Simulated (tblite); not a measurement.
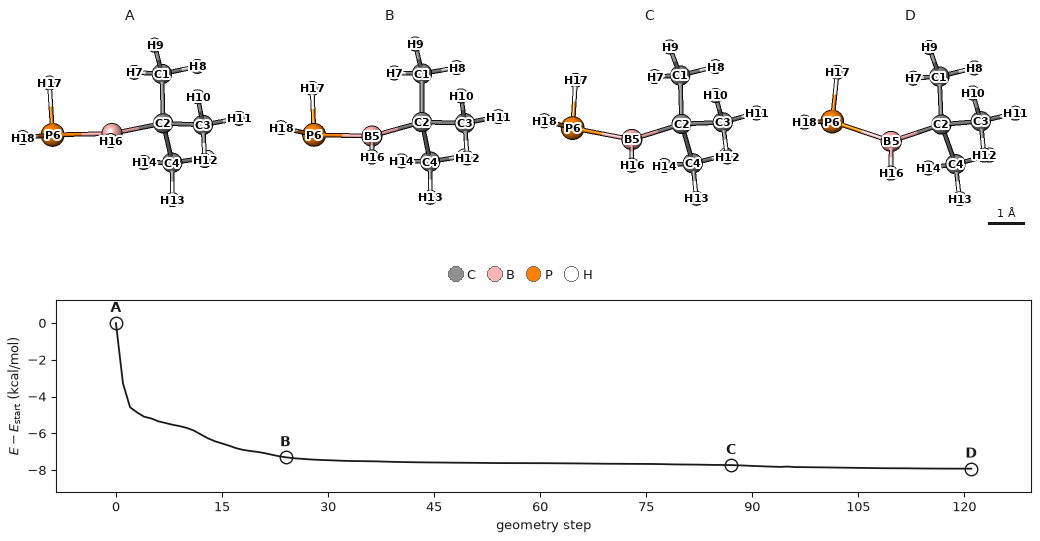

Frames of a relaxation of C4H12BP, marked on the history of the run. The picture is a ball-and-stick view, seen from a free direction.

These are results of GFN2-xTB geometry optimisation, gas phase (tblite), not measurements. 

What happens along the run?

Answer. The largest move after the best rigid fit is that of an H atom, 1.04 Å. By element the largest moves are H 1.04 Å, P 0.42 Å, B 0.25 Å, C 0.12 Å. Near-neighbour distances that change, for instance: H–P 1.457 → 1.380 Å, B–P 1.928 → 1.862 Å, C–H 1.130 → 1.087 Å, B–C 1.623 → 1.593 Å. Bond angles that change, for instance: B–P–H 94.4° → 102.7°, B–P–H 94.1° → 100.7°, C–C–B 109.6° → 114.4°. Groups turn about B–C by about 40°, B–P by about 30°. After 121 geometry steps the energy has fallen by 7.92 kcal/mol. From step 0 to 24: an H atom moves most (0.47 Å), energy −7.30 kcal/mol. From step 24 to 87: an H atom moves most (0.29 Å), energy −0.42 kcal/mol. From step 87 to 121: an H atom moves most (0.41 Å), energy −0.20 kcal/mol.

Time and hardware: the GFN2-xTB geometry optimisation behind this (18 atoms in its input) needed 1.2 s (wall time) on one thread of Arm Neoverse N1, with a peak memory of 0.18 GiB. The host was shared, so the time is rough.
